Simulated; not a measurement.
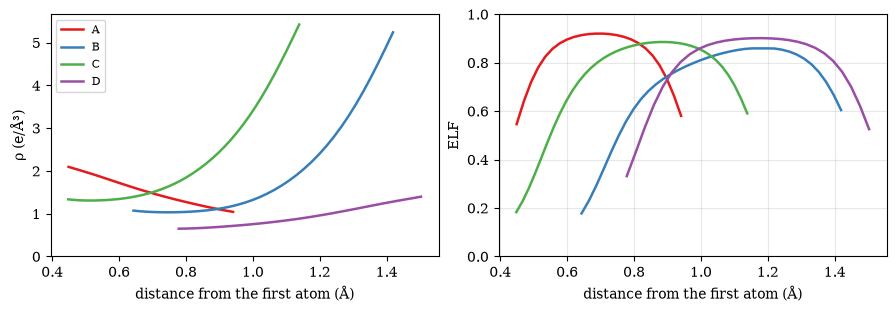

*CH$_{3}$OSSi (charge +1). Electron density and ELF along straight lines between neighbouring atoms. The curves leave out the atomic cores.*

Geometry: PBE0-D4/def2-TZVP.

Computed with RKS PBE0-D4/def2-TZVPP.

```yaml
atoms:
  - { symbol: Si, position_ang: [-1.0392, 0.1755, 0.0506] }
  - { symbol: C, position_ang: [0.3502, 1.1656, 0.1661] }
  - { symbol: O, position_ang: [1.3330, 0.2118, -0.4276] }
  - { symbol: S, position_ang: [0.3521, -1.2162, -0.8062] }
  - { symbol: H, position_ang: [-2.5026, 0.1739, 0.1552] }
  - { symbol: H, position_ang: [0.7868, 2.1158, 0.4296] }
  - { symbol: H, position_ang: [2.0319, -0.0367, 0.2131] }
```

> Which curve belongs to which contact (C–O, C–Si, Si–S and S–O)? The first atom named is at distance zero.

Curve A: C–Si (1.71 Å): ρ at the midpoint is about 1.2 e/Å³; the ELF peaks at about 0.90 between the atoms, as expected for a covalent bond. Curve B: S–O (1.77 Å): the density is about 1.1 e/Å³ at the midpoint; the ELF peaks at about 0.85 between the atoms, as expected for a polar covalent bond. Curve C: C–O (1.49 Å): ρ at the midpoint is about 1.6 e/Å³, with its minimum of 1.3 e/Å³ about 0.5 Å from C; the ELF peaks at about 0.90 between the atoms: a shared but strongly polarised pair. Curve D: Si–S (2.15 Å): the density is about 0.82 e/Å³ at the midpoint; the ELF peaks at about 0.90 between the atoms, as expected for localised, covalent bonding.

Time and hardware: the PBE0-D4/def2-TZVPP run behind this (7 atoms in its input) needed 2.1 s of wall time on 2 threads of AMD EPYC 7R13. The command was `dft run in.yaml --threads 2 --pin off --events-out ev --progress --plain --max-ram 4352MiB`. The host was shared with other jobs. The program was a development build.
